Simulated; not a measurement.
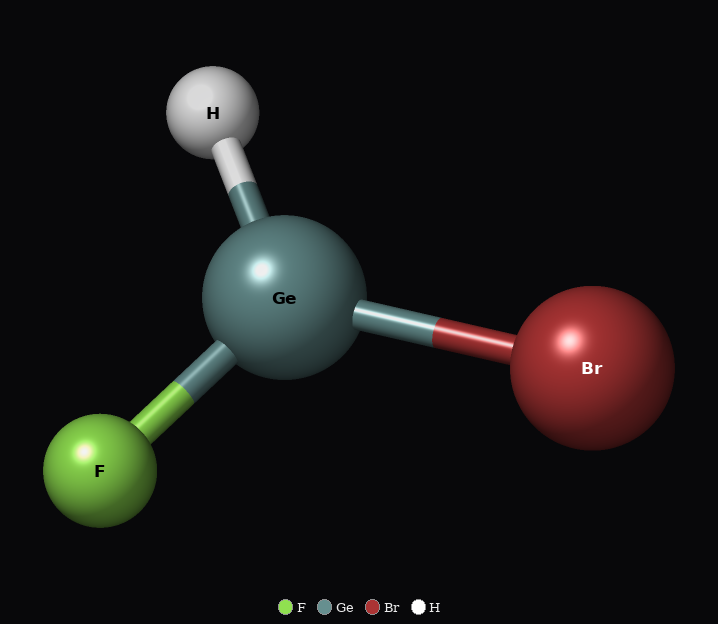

Charge +1, singlet. Computed geometry: PBE0-D4/def2-TZVP optimisation. No frequency run is at hand to confirm it as a minimum. Method: RKS PBE0-D4/def2-TZVPP.

Computed properties:

The species is BrFGeH⁺ (`[F][GeH+][Br]`).
- HOMO energy (Kohn–Sham orbital): −15.37 eV
- LUMO energy (Kohn–Sham orbital): −9.14 eV
- HOMO–LUMO gap: 6.23 eV

The PBE0-D4/def2-TZVPP run behind this (4 atoms in its input) needed 3.7 s of wall time on 2 threads of Arm Neoverse V1. The host was shared, and the program was a development build.
